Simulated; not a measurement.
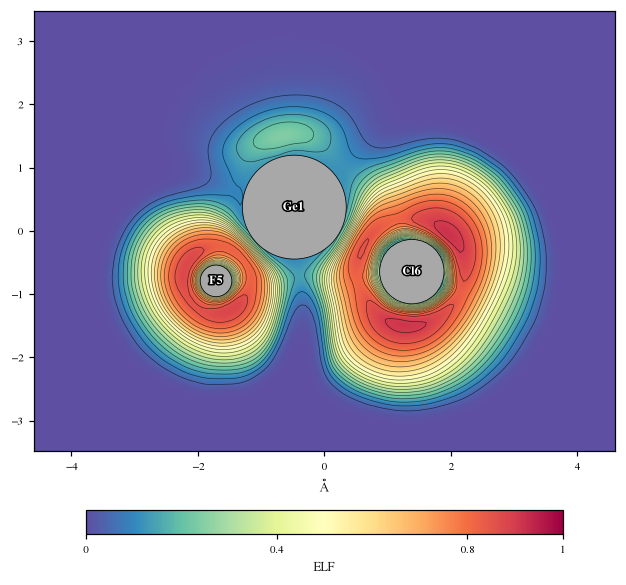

Figure. ClF2GeH···H2. Electron localisation function on the plane of atoms F5, Ge1 and Cl6. Grey discs cover the atomic cores.

Computed with RHF/def2-SVP.

```xyz
7

Ge   -0.5936    0.0000   -0.7979
H     0.3607    0.0000    3.7083
H     0.7467    0.0000   -0.1109
F    -0.7448    1.3497   -1.8210
F    -0.7448   -1.3497   -1.8210
Cl   -2.2437    0.0000    0.5324
H    -0.2733    0.0000    3.3121
```

Describe what can be read from this map.

The section cuts through Ge, F and Cl sites. Ge–F (1.70 Å): the ELF peaks at about 0.80 in the valence shell of F, 0.5 Å from its nucleus, and is about 0.25 at the midpoint. Ge–Cl (2.12 Å): the ELF peaks at about 0.85 in the valence shell of Cl, 0.8 Å from its nucleus, and is about 0.70 at the midpoint. The ELF also peaks beside Cl6 and F5, away from the bonds: lone-pair regions.

The run behind this (7 atoms in its input) took 35 s of wall time on one thread of Arm Neoverse V1, with a peak memory of 0.19 GiB. The host was shared, and the program was a development build.
